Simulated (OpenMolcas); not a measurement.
## BH₂Cl (charge +1): single-point calculation

The run: single-point calculation of BH₂Cl, charge +1, multiplicity 2. Method and program: CASPT2/STO-3G (OpenMolcas 26.06).

The geometry is that of the parent species in another charge or spin state. The geometry comes from this level: PBE0-D4/def2-TZVP.

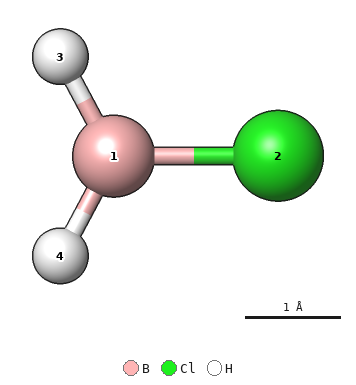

Fig. 1: The structure as given in the input (ball-and-stick view, seen on its broad side; atoms are numbered from 1 in the order of the input). Bond lengths as drawn: B–Cl 1.73 Å and B–H 1.19 Å.

**Input file**
```
* BClH2 CASPT2

&GATEWAY
  BasLib
  $CurrDir
  Coord
  struct.xyz
  Basis
  STO-3G
  Group
  NoSym

&SEWARD

&RASSCF
  FileOrb
  $CurrDir/step2.RasOrb
  Spin
  2
  Nactel
  3 0 0
  Inactive
  10
  Ras2
  3
  OrbListing
  Nothing
  OrbAppear
  Compact

&CASPT2
  Imaginary
  0.1
  Frozen
  6
```

**File struct.xyz**
```
4

B     -0.116700     0.021700    -0.075300
Cl     1.365000    -0.395300     0.721200
H     -1.106200    -0.559500     0.240400
H     -0.086600     0.872800    -0.906600
```

Hardware: 1 thread of Arm Neoverse V1, 24 GiB of memory available, shared host.

Command:
```bash
export MOLCAS_MEM=1860
pymolcas step3.input > step3.log
```

**What the program printed**
```
--- Start Module: gateway ---

                                              &GATEWAY

                       available to each process: 1.9 GB of memory, 1 thread

 Basis Set     1 Label: B.STO-3G
 Basis set is read from library:.
 basistype.tbl is not found

 Basis Set     2 Label: CL.STO-3G
 Basis set is read from library:.
 basistype.tbl is not found

 Basis Set     3 Label: H.STO-3G
 Basis set is read from library:.
 basistype.tbl is not found

++    Symmetry information:
      ---------------------

                    Character Table for C1

                             E
                    a        1  x, y, xy, Rz, z, xz, Ry, yz, Rx, I
--

++    Basis set information:
      ----------------------

      Basis set label: B.STO-3G.........

      Electronic valence basis set:
      ------------------
      Associated Effective Charge   5.000000 au
      Associated Actual Charge      5.000000 au
      Nuclear Model: Point charge

      Shell  nPrim  nBasis  Cartesian Spherical Contaminant
         s       6       2        X
         p       3       1        X

      Basis set label: CL.STO-3G.........

      Electronic valence basis set:
      ------------------
      Associated Effective Charge  17.000000 au
      Associated Actual Charge     17.000000 au
      Nuclear Model: Point charge

      Shell  nPrim  nBasis  Cartesian Spherical Contaminant
         s       9       3        X
         p       6       2        X

      Basis set label: H.STO-3G.........

      Electronic valence basis set:
      ------------------
      Associated Effective Charge   1.000000 au
      Associated Actual Charge      1.000000 au
      Nuclear Model: Point charge

      Shell  nPrim  nBasis  Cartesian Spherical Contaminant
         s       3       1        X
--

++    Molecular structure info:
      -------------------------

                    ************************************************
                    **** Cartesian Coordinates / bohr, angstrom ****
                    ************************************************

     Center  Label                x              y              z                     x              y              z
        1      B1              -0.220531       0.041007      -0.142296             -0.116700       0.021700      -0.075300
        2      CL2              2.579476      -0.747009       1.362870              1.365000      -0.395300       0.721200
        3      H3              -2.090415      -1.057302       0.454290             -1.106200      -0.559500       0.240400
        4      H4              -0.163650       1.649353      -1.713226             -0.086600       0.872800      -0.906600

                    ***************************************
                    *    InterNuclear Distances / bohr    *
                    ***************************************

               1 B1            2 CL2           3 H3            4 H4
    1 B1       0.000000
    2 CL2      3.275139        0.000000
    3 H3       2.249147        4.767566        0.000000
    4 H4       2.248962        4.767563        3.966929        0.000000

                    *******************************************
                    *    InterNuclear Distances / angstrom    *
                    *******************************************

               1 B1            2 CL2           3 H3            4 H4
    1 B1       0.000000
    2 CL2      1.733129        0.000000
    3 H3       1.190198        2.522887        0.000000
    4 H4       1.190100        2.522886        2.099209        0.000000

                    **************************************
                    *    Valence Bond Angles / degree    *
                    **************************************
                          Atom centers                 Phi
                      3 H3       1 B1       4 H4       123.75
--

            Nuclear Potential Energy             37.78301597 au

--- Stop Module: gateway /rc=_RC_ALL_IS_WELL_ ---

--- Start Module: seward ---

                                              &SEWARD

                       available to each process: 1.9 GB of memory, 1 thread

               SEWARD will generate:
                  Multipole Moment integrals up to order  2
                  Kinetic Energy integrals
                  Nuclear Attraction integrals (point charge)
                  One-Electron Hamiltonian integrals
                  Velocity integrals
                  Orbital angular momentum around (  1.7815  -0.5224   0.9339 )
                  Velocity quadrupole around (  1.7815  -0.5224   0.9339 )
                  Two-Electron Repulsion integrals

                   Integrals are discarded if absolute value <: 1.00E-14
                   Integral cutoff threshold is set to       <: 1.00E-16

            Nuclear Potential Energy             37.78301597 au

      Basis set specifications :
      Symmetry species         a
      Basis functions           16

--- Stop Module: seward /rc=_RC_ALL_IS_WELL_ ---

--- Start Module: rasscf ---

                                              &RASSCF

                       available to each process: 1.9 GB of memory, 1 thread

      Header of the ONEINT file:
      --------------------------

      OrdInt status: non-squared

      Cartesian coordinates in angstrom:
      -----------------------------------------------------
      No.  Label        X            Y            Z
      -----------------------------------------------------
       1   B1        -0.11670000   0.02170000  -0.07530000
       2   CL2        1.36500000  -0.39530000   0.72120000
       3   H3        -1.10620000  -0.55950000   0.24040000
       4   H4        -0.08660000   0.87280000  -0.90660000
      -----------------------------------------------------
      Nuclear repulsion energy =   37.78301597

++    Wave function specifications:
      -----------------------------

      Number of closed shell electrons          20
      Number of electrons in active shells       3
      Max number of holes in RAS1 space          0
      Max nr of electrons in RAS3 space          0
      Number of inactive orbitals               10
      Number of active orbitals                  3
      Number of secondary orbitals               3
      Spin quantum number                      0.5
      State symmetry                             1
--

++    Orbital specifications:
      -----------------------

      Symmetry species                           1
                                                 a
      Frozen orbitals                            0
      Inactive orbitals                         10
      Active orbitals                            3
      RAS1 orbitals                              0
      RAS2 orbitals                              3
      RAS3 orbitals                              0
      Secondary orbitals                         3
      Deleted orbitals                           0
      Number of basis functions                 16
--

++    CI expansion specifications:
      ----------------------------

      Number of CSFs                             8
      Number of determinants                     9
      Number of root(s) required                 1
      Root chosen for geometry opt.              1
      CI root used                               1

      highest root included in the CI            1
      max. size of the explicit Hamiltonian      8
--

++    Optimization specifications:
      ----------------------------

      RASSCF algorithm: Conventional
      Maximum number of macro iterations       200
      Maximum number of SX iterations          100
      Threshold for RASSCF energy            1.000E-08
      Threshold for max MO rotation          1.000E-01
      Threshold for max BLB element          1.000E-04
      Level shift parameter                  5.000E-01
      Make Quasi-Newton update
--

      The MO-coefficients are taken from the file:
      step2.RasOrb
      Title: RASSCF average (pseudo-natural) orbitals

      Total molecular charge    1.00

      ************************************************************************************************************************
      *                                            Wave function control section                                             *
      ************************************************************************************************************************

                                         RASSCF iterations: Energy and convergence statistics
                                         ----------------------------------------------------

          iter iter root      energy       change     param      element    value   shift minimum  type update hh:mm:ss
 Nr of preliminary CI iterations:   1
        1   1    3    1  -479.77287896    0.00E+00   4.63E-06   11  16 1 -3.49E-06   0.27   0.00    SX    NO    0:00:00
        2   1    3    1  -479.77287896   -4.37E-11  -2.00E-06    9  15 1 -1.59E-06   0.27   0.00    SX    NO    0:00:00
        3   1    2    1  -479.77287896   -1.00E-11   1.39E-06    9  15 1 -8.32E-07   0.27   0.00    SX    NO    0:00:00
        4   1    2    1  -479.77287896   -3.41E-12   9.89E-07   10  14 1 -4.50E-07   0.27   0.00    SX    NO    0:00:00
      Convergence after  4 iterations
        5   1    2    1  -479.77287896   -7.39E-13   9.89E-07   10  14 1 -2.78E-07   0.27   0.00    SX    NO    0:00:00

      ************************************************************************************************************************
                                                      Wave function printout:
                       occupation of active orbitals, and spin coupling of open shells (u,d: Spin up or down)
      ************************************************************************************************************************

      Note: transformation to natural orbitals
      has been made, which may change the order of the CSFs.

      printout of CI-coefficients larger than  0.05 for root  1
      energy=    -479.772879
      conf/sym  111     Coeff  Weight
             1  2u0   0.99523 0.99048
             8  0u2   0.08837 0.00781

      Natural orbitals and occupation numbers for root  1
      sym 1:   1.982241   0.999803   0.017955

      ************************************************************************************************************************
      *                                                    Final results                                                     *
      ************************************************************************************************************************

++    Final optimization conditions:
      ------------------------------

      Average CI energy                            -479.77287896
      RASSCF energy for state  1                   -479.77287896
      Super-CI energy                                -0.00000000
      RASSCF energy change                           -0.00000000
      Max change in MO coefficients               8.909E-07
      Max non-diagonal density matrix element     9.888E-07
      Maximum BLB matrix element                 -2.775E-07
      (orbital pair  10,  14 in symmetry   1)
      Norm of electronic gradient            5.990E-07
--

      Final state energy(ies):
      ------------------------

::    RASSCF root number  1 Total energy:   -479.77287896
      Von Neumann Entropy (Root   1) =  0.57384

      Mulliken population analysis for root number:  1
      -----------------------------------------------

++    Molecular charges:
      ------------------

      Mulliken charges per centre
      ---------------------------

                B1      CL2     H3      H4
      Total    4.6485 16.5438  0.8991  0.9086

      N-E      0.3515  0.4562  0.1009  0.0914

      Total electronic charge=   23.000000

      Total            charge=    1.000000
--

      Expectation values of various properties for root number:  1
      -----------------------------------------------------------

++    Molecular properties:
      ---------------------

      Charge (e):
                      =    1.0000
      Dipole Moment (debye):
      Origin of the operator (angstrom)=    0.9427   -0.2765    0.4942
                   X= -1.7955E+00               Y=  4.7838E-01               Z= -9.3864E-01           Total=  2.0818E+00
      Center of Charge (angstrom)
                     X=    0.56892444               Y=   -0.17686809               Z=    0.29879187
      Quadrupole Moment (debye*angstrom):
      Origin of the operator (angstrom)=    0.9427   -0.2765    0.4942
                  XX= -1.3519E+01              XY= -3.1629E-01              XZ=  1.0322E+00              YY= -1.5623E+01
                  YZ= -7.3906E-01              ZZ= -1.5292E+01
      In traceless form (debye*angstrom)
                  XX=  1.9380E+00              XY= -4.7444E-01              XZ=  1.5483E+00              YY= -1.2173E+00
                  YZ= -1.1086E+00              ZZ= -7.2077E-01
--

      Mulliken spin population analysis for root number:  1
      ---------------------------------------------------

++    Molecular charges:
      ------------------

      Mulliken spin population per centre
      ---------------------------

                B1      CL2     H3      H4
      Total   -0.0030  0.9065  0.0336  0.0629

      Total electronic spin=    1.000000
--

      Average orbitals are written to the RASORB file
      Natural orbitals for root   1 are written to the RASORB.1 file
      Spin density orbitals for root   1 are written to the SPDORB.1 file

--- Stop Module: rasscf /rc=_RC_ALL_IS_WELL_ ---

--- Start Module: caspt2 ---

                                              &CASPT2

                       available to each process: 1.9 GB of memory, 1 thread

 ###############################################################################
 ###    WARNING: User changed nr of frozen orbitals.                         ###
 ###############################################################################

++    Wave function specifications:
      -----------------------------

      Number of closed shell electrons           8
      Number of electrons in active shells       3
      Max number of holes in RAS1 space          0
      Max number of electrons in RAS3 space      0
      Number of inactive orbitals                4
      Number of active orbitals                  3
      Number of secondary orbitals               3
      Spin quantum number                      0.5
      State symmetry                             1
      Number of CSFs                             8
      Number of CASSCF root(s) available         1
      CASPT2 state passed to geometry opt.       1
      A file JOBMIX will be created
      This is a CASSCF or RASSCF reference function
--

++    Orbital specifications:
      -----------------------

      Symmetry species                           1
                                                 a
      Frozen orbitals                            6
      Inactive orbitals                          4
      Active orbitals                            3
      Secondary orbitals                         3
      Deleted orbitals                           0
      Number of basis functions                 16
--

++    CASPT2 specifications:
      ----------------------

      Type of calculation                        SS-CASPT2
      Fock operator                              state-specific
      IPEA shift                                 0.25
      Real shift                                 0.00
      Imaginary shift                            0.10
      The input orbitals will be transformed to quasi-canonical
--

--------------------------------------------------------------------------------
 Estimated memory requirements:
  POLY3 :                   250248
  RHS:                      250803
  SIGMA :                   250864
  PRPCTL:                        0
 Available workspace:    232491018

++ CASPT2 computation for group   1

********************************************************************************
 Multi-State initialization phase begins for group   1
--------------------------------------------------------------------------------
********************************************************************************
 Compute H0 matrices for state    1
--------------------------------------------------------------------------------
--------------------------------------------------------------------------------
 H0 matrices have been computed.

********************************************************************************
  CASPT2 EQUATION SOLUTION
--------------------------------------------------------------------------------

  Total nr of CASPT2 parameters:
   Before reduction:         858
   After  reduction:         660

 Variance of |WF0>:       0.0679133092

 The contributions to the second order correlation energy in atomic units.
-----------------------------------------------------------------------------------------------------------------------------
  IT.      VJTU        VJTI        ATVX        AIVX        VJAI        BVAT        BJAT        BJAI        TOTAL       RNORM
-----------------------------------------------------------------------------------------------------------------------------
   1    -0.000249   -0.000195   -0.000083   -0.005883   -0.002923   -0.001122   -0.001850   -0.019882   -0.032186    0.000806
   2    -0.000249   -0.000196   -0.000083   -0.005890   -0.002931   -0.001129   -0.001858   -0.019910   -0.032247    0.000037
   3    -0.000249   -0.000196   -0.000083   -0.005890   -0.002931   -0.001129   -0.001857   -0.019910   -0.032246    0.000002
-----------------------------------------------------------------------------------------------------------------------------

  FINAL CASPT2 RESULT:

      Reference energy:        -479.7728789568
      E2 (Non-variational):      -0.0322461683
      Shift correction:          -0.0000883885
      E2 (Variational):          -0.0323345568
      Total energy:            -479.8052135136
      Residual norm:              0.0000001163
      Reference weight:           0.98392

      Contributions to the CASPT2 correlation energy
      Active & Virtual Only:         -0.0012127168
      One Inactive Excited:          -0.0079967852
      Two Inactive Excited:          -0.0230366664

++ Denominators, etc.
--------------------------------------------------------------------------------------------------------------
 Report on small energy denominators, large coefficients, and large energy contributions.
CASE  SYMM ACTIVE-MIX  NON-ACTIVE INDICES          DENOMINATOR     RHS VALUE       COEFFICIENT     CONTRIBUTION
VJTU     1  Mu1.0001  In1.010                       0.28788736      0.00007402     -0.00083671     -0.00000006
AIVX     1  Mu1.0003  In1.010 Se1.015               1.28759483     -0.03605047      0.02902233     -0.00104627
BJAIP    1  Se1.015 In1.008 Se1.015 In1.008         2.20315638      0.07117497     -0.03252871     -0.00231523
BJAIP    1  Se1.016 In1.008 Se1.016 In1.010         2.61546435      0.07667744     -0.02959116     -0.00226897
BJAIP    1  Se1.016 In1.010 Se1.016 In1.010         2.48368652      0.11270972     -0.04557062     -0.00513625
BJAIM    1  Se1.014 In1.008 Se1.014 In1.009         1.85005194      0.04579084     -0.02500911     -0.00114519
--

   (Skipping property calculation,
    use PROP keyword to activate)
--

  Total CASPT2 energies:
::    CASPT2 Root  1     Total energy:   -479.80521351

  A NEW JOBIPH FILE NAMED 'JOBMIX' IS PREPARED.
********************************************************************************
--- Stop Module: caspt2 /rc=_RC_ALL_IS_WELL_ ---

.##################.
.# Happy landing! #.
.##################.

    Timing: Wall=1.56 User=1.16 System=0.39
```

**Summary**

| quantity | value |
| --- | --- |
| outcome | converged |
| total energy | −479.805214 hartree |
| CASSCF energy | −479.772879 hartree |
| basis functions | 16 |
| wall time | 1.8 s |
| peak memory | 0.37 GiB |
